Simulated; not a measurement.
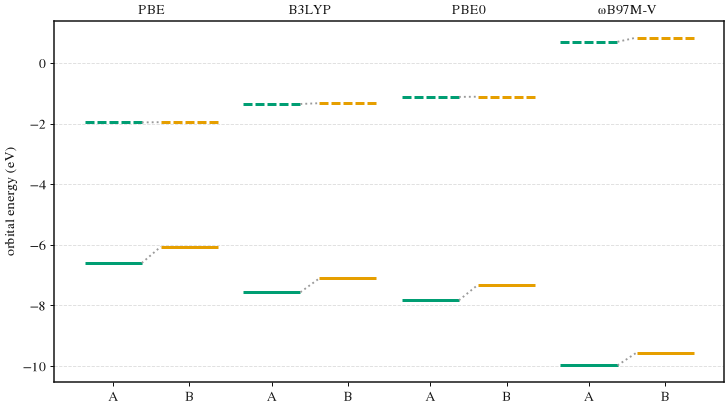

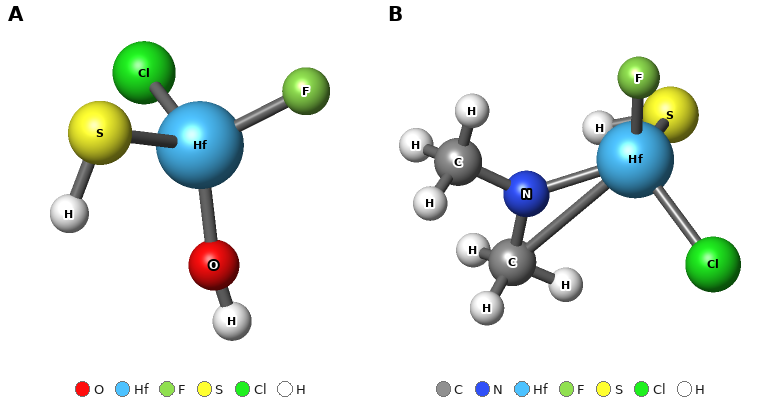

One change: A, HfH₂SOClF (SMILES [OH][Hf@]([F])([SH])[Cl]), becomes B, C₂H₇ClFHfNS (SMILES C[N](C)[Hf]([F])([SH])[Cl]). OH on Hf is replaced by C₂H₆N (bound through N). HOMO (solid) and LUMO (dashed) computed in def2-TZVPP at PBE0-D4/def2-TZVP geometries, both minima by their frequencies, gas phase. Empty levels above zero depend strongly on the basis.

What does the change do to HOMO and LUMO?

PBE: the HOMO rises by 0.54 eV, the LUMO hardly moves, and the separation goes from 4.64 to 4.11 eV. B3LYP: the HOMO rises by 0.46 eV, the LUMO rises by 0.03 eV, and the separation goes from 6.21 to 5.78 eV. PBE0: the HOMO rises by 0.51 eV, the LUMO hardly moves, and the separation goes from 6.71 to 6.20 eV. ωB97M-V: the HOMO rises by 0.42 eV, the LUMO rises by 0.14 eV, and the separation goes from 10.67 to 10.39 eV.

Do the functionals agree on the effect?

They agree on the direction for both levels; the HOMO shift lies between 0.42 and 0.54 eV and the LUMO shift between 0.01 and 0.14 eV, while the separations themselves differ by up to 6.3 eV between functionals.

Note: core potentials past krypton; spin-orbit coupling is left out, and with Hf it can shift these values; one conformer of each flexible molecule.
